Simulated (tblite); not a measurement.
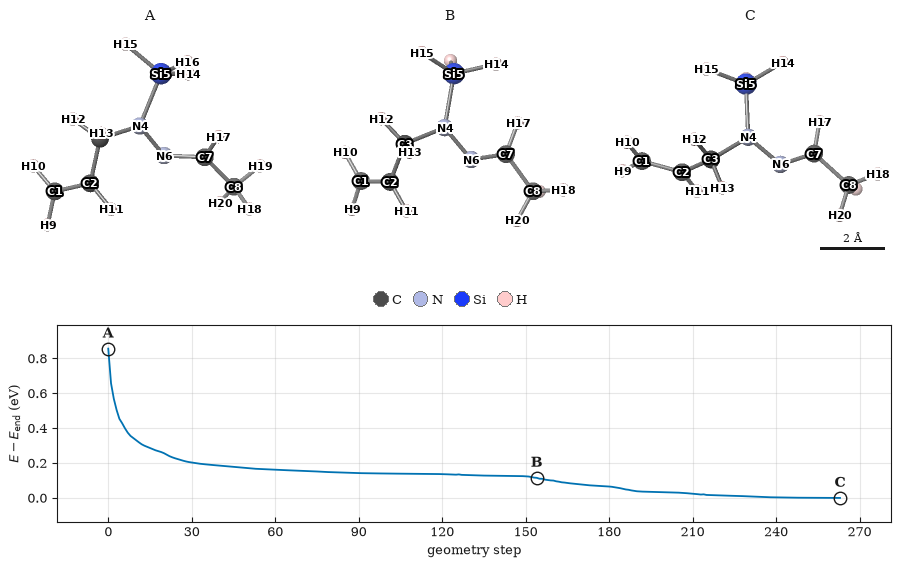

Frames of a relaxation of C$_{5}$H$_{12}$N$_{2}$Si, marked on the history of the run. Style: ball-and-stick. Shown at a tilt.

Level of theory: GFN2-xTB geometry optimisation, gas phase in tblite. 

What happens along the run?

The energy falls by 0.856 eV in 263 geometry steps. The largest move after the best rigid fit is that of H9, 1.99 Å. Largest moves by element: H 1.99 Å, C 1.04 Å, N 1.03 Å, Si 0.65 Å. Some distances before and after: N4–N6 1.422 → 1.347 Å, N6–C7 1.314 → 1.263 Å, N4–Si5 1.789 → 1.741 Å, C3–H13 1.131 → 1.095 Å. Among the angles between lasting bonds that change: Si5–N4–N6 117.0° → 126.8°, C3–N4–N6 120.4° → 111.3°, C3–C2–H11 121.7° → 114.5°. Among other motions, groups turn about C3–N4 by about 95°, N4–N6 by about 50°, N4–Si5 by about 40°. From step 0 to 154: H20 moves most (1.51 Å), energy −0.741 eV. From step 154 to 263: H atoms move most (1.56 Å), energy −0.115 eV.

```csv
step,"E − E(0), eV"
0,0.0000
1,-0.1989
2,-0.2878
3,-0.3517
4,-0.4026
5,-0.4279
6,-0.4569
7,-0.4819
8,-0.5006
9,-0.5129
10,-0.5252
23,-0.6233
37,-0.6669
50,-0.6854
63,-0.6966
77,-0.7065
90,-0.7140
103,-0.7169
117,-0.7190
130,-0.7261
143,-0.7295
156,-0.7466
170,-0.7792
183,-0.7973
196,-0.8219
210,-0.8316
223,-0.8436
236,-0.8515
250,-0.8552
263,-0.8564
```
